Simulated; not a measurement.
**Ligand exchange: CuH + C2H4FI → CuI + C2H5F**

Species: CuH, singlet; C2H4FI `CC(F)I`, singlet; CuI, singlet; C2H5F `CCF`, singlet. The partners trade H for I: Cu–H and C–I bonds give way to Cu–I and C–H.

Shapes, held fixed at every level: PBE0-D4/def2-TZVP. Programs: an electronic-structure code. The zero-point and thermal change to 298 K, harmonic and unscaled (PBE0-D4/def2-TZVP), is +15.5 kJ/mol.

```csv
level,kind,ΔH(298 K) (kJ/mol)
HF/def2-SVP,Hartree–Fock,-295.4
SPW92/def2-TZVPP,LDA,-163.2
B3LYP-D4/def2-TZVPP,global hybrid,-191.8
BHLYP-D4/def2-TZVPP,global hybrid,-226.2
PBE0-D4/def2-TZVPP,global hybrid,-200.9
wB97X-V/def2-TZVPP,range-separated hybrid,-207.6
wB97M-V/def2-TZVPP,range-separated hybrid,-202.1
```

wB97M-V/def2-TZVPP gives ΔH(298 K) = -202.1 kJ/mol; the levels span -295.4 to -163.2. The median of the levels is -202.1. No measured value is set beside it here. For atoms past krypton def2 sets carry core potentials with scalar relativity. Relativity is left out for Cu.

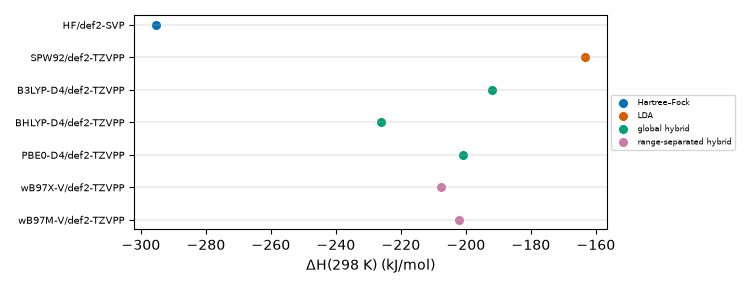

The values of the table, level by level.

Time and hardware: 25 timed runs behind this (inputs of 2 to 8 atoms) took 0.55 s to 2.4 min of wall time each (median 3.4 s), on 2 threads of AMD EPYC 7R13 (where recorded). Some hosts were shared, and the program was a development build.
